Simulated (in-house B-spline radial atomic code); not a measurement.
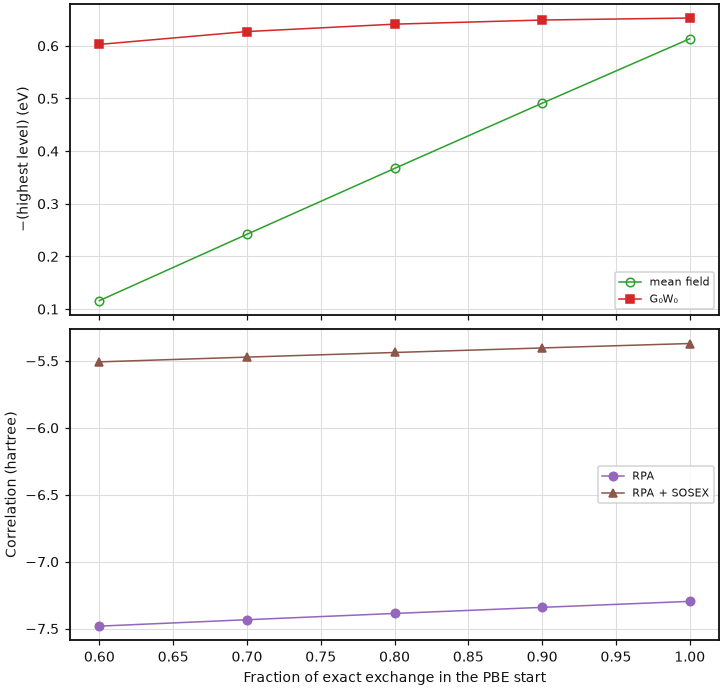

G₀W₀ and RPA for Fr⁻ ([Rn] 7s²) as exact exchange is mixed into the PBE start. All-electron spherical atom, scalar X2C, no spin-orbit coupling, Breit or QED terms; computed with a B-spline radial code.

### Where does the G₀W₀ correction vanish, and how does the correlation energy move?

The mean-field binding energy of 7s runs from 0.12 eV at fraction 0.6 to 0.61 eV at 1, the G₀W₀ value only from 0.60 to 0.65 eV. The two curves don't cross in this range. The RPA correlation energy goes from −7.48 to −7.30 hartree, and with SOSEX from −5.51 to −5.37.

Limits of the model: anion configuration assumed; relativistic terms absent here (spin-orbit coupling, Breit, QED) can be large for so heavy or highly charged an atom or ion.

Cost: 4 timed runs behind this needed 17 s of wall time each, on one thread of AMD EPYC 7R43 (Zen 3). The hosts were shared, so the times are rough.
